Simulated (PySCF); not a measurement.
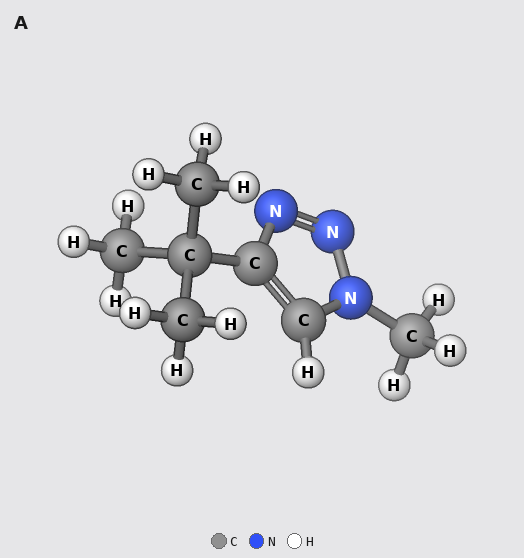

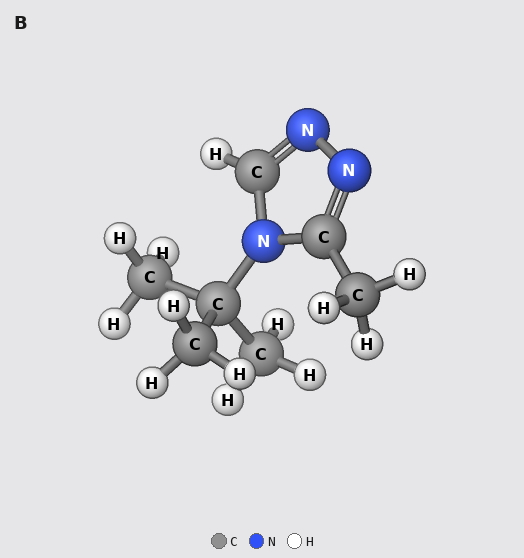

2 stationary structures of one formula. Geometries: GFN2-xTB. Electronic energies: PBE0/pcSseg-1 (PySCF 2.14.0), without zero-point energy. No frequency run is at hand to confirm each as a minimum.

How are they related?

Answer. They are constitutional isomers of C7H13N3: A `Cn1cc(C(C)(C)C)nn1`, B `Cc1nncn1C(C)(C)C`.

Which is lowest in energy, and by how much?

Answer. B is lowest; A lies 39.9 kJ/mol above it.

Cost: of two timed runs behind this (PBE0/pcSseg-1 NMR shielding), the shorter took 51 s of wall time and the longer 52 s, on one thread of Arm Neoverse V2 (where recorded). Some shared hosts.
